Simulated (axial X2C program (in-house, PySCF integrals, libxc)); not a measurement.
**Relativistic diatomic calculation, with input and output: RhCl⁺**

- system: RhCl⁺, single determinant with M_S = 3/2 and |Λ| = 0.
- method: PBE0, spin-free X2C-1e, Rh dyall-cv3z, Cl dyall-av3z (cores contracted) (axial X2C program (in-house, PySCF integrals, libxc))

## Input
```
{"zs": [45, 17], "q": 1, "bas": ["dyall-cv3z", "dyall-av3z"], "levels": ["PBE0", "HF", "r2SCAN"], "cc": true, "r0": 2.24, "thr": -2.0, "nmax": 90, "npts": 10, "nst": 2, "ntry": 6}
```

The line is the task of a batch: nuclear charges, charge, bases, the levels to run, a first guess of the distance and further settings. This report covers PBE0 without spin-orbit coupling. The log is that of the reference distance 2.174 Å, started from orbitals converged before.

Hardware: 1 thread of Arm Neoverse V1, 24 GiB of memory available, shared host.

The run was one of a batch that the task file lists, launched with:
```bash
python <driver script> task.json out
```

## Log
```
spin-free X2C-1e  PBE0
basis functions 212  fitting functions 979  grid points 5078
iter        total energy     max residual
   1      -5244.573695133     9.29e-05
   2      -5244.573695182     9.04e-05
   3      -5244.573695250     1.92e-05
   4      -5244.573695251     9.79e-06
converged
one-electron -7586.77670139  Coulomb 2323.66436007  exact exchange -41.24015277  xc functional -126.43121329  nuclear repulsion 186.21001212
```

## The points of the curve

```tsv
R (Å)	E (hartree)	dipole (D; origin at the first atom, positive when the second is positive)	highest filled (eV)	lowest empty (eV)
2.044	−5244.573318	0.22	−14.53	−10.93
2.109	−5244.575113	0.09	−14.58	−11.04
2.174	−5244.573695	−0.02	−14.64	−11.15
2.250	−5244.569065	−0.14	−14.70	−11.26
2.326	−5244.562208	−0.25	−14.76	−11.36
```

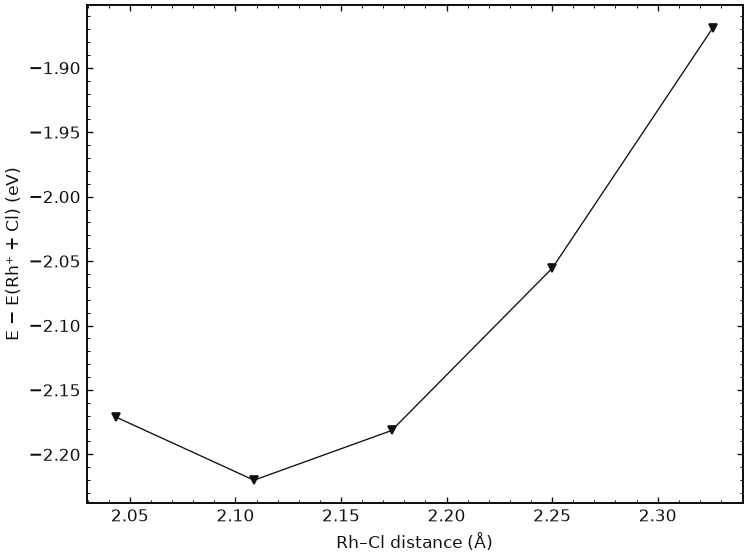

Figure 1. Energy at 5 bond lengths, for one set of occupations held fixed; the line joins the points. A polynomial of degree 3 through 5 points gives rₑ = 2.109 Å, ωₑ = 461.4 cm⁻¹ and Bₑ = 0.1452 cm⁻¹. The minimum lies 2.22 eV below Rh⁺ + Cl, each computed as one determinant at the same level.

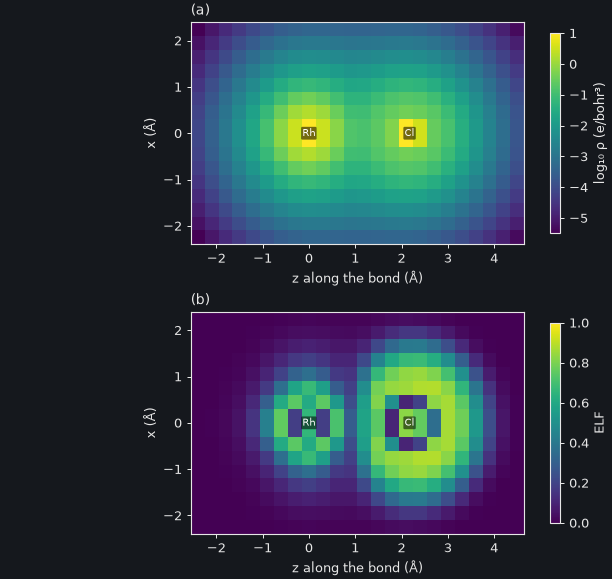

Figure 2. (a) electron density on a logarithmic scale; (b) electron localisation function, in a plane that holds the axis, at 2.17 Å, on points 0.3 Å apart (one half computed, the other mirrored); the structure near the nuclei is finer than these points.

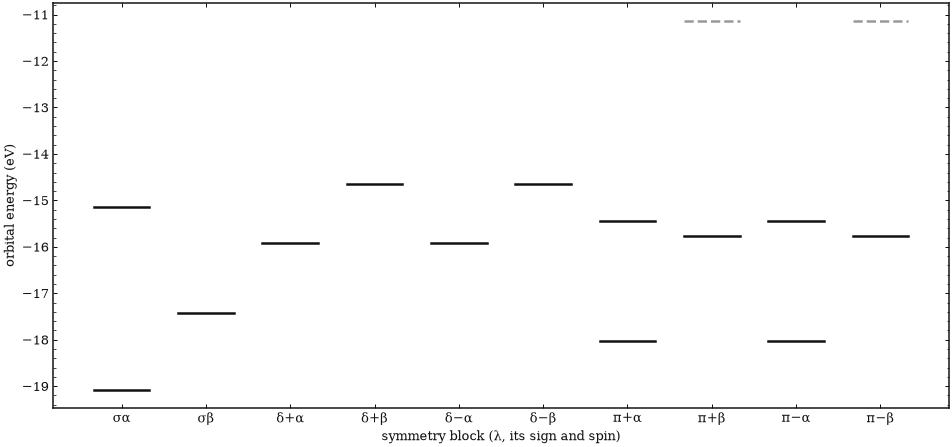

Figure 3. Orbital energies near the frontier at 2.17 Å, filled (solid) and empty (dashed); a label such as π−α means λ = −1 and α spin. The highest filled orbital (δ+β; 100 % Rh d) lies at −14.64 eV, the lowest empty one (π+β; 71 % Rh d, 22 % Cl p) at −11.15 eV.

## Results in brief

| quantity | value |
| --- | --- |
| outcome | converged |
| bond length rₑ | 2.109 Å |
| ωₑ | 461.4 cm⁻¹ |
| energy at the minimum | −5244.57512 hartree |
| depth below the fragments | 2.22 eV |
| largest ⟨S²⟩ along the curve | 3.76 |
| wall time | 6.7 s |
| peak memory | 0.96 GiB |

## Remarks

To bear in mind: 5 of the 10 points asked for were kept.
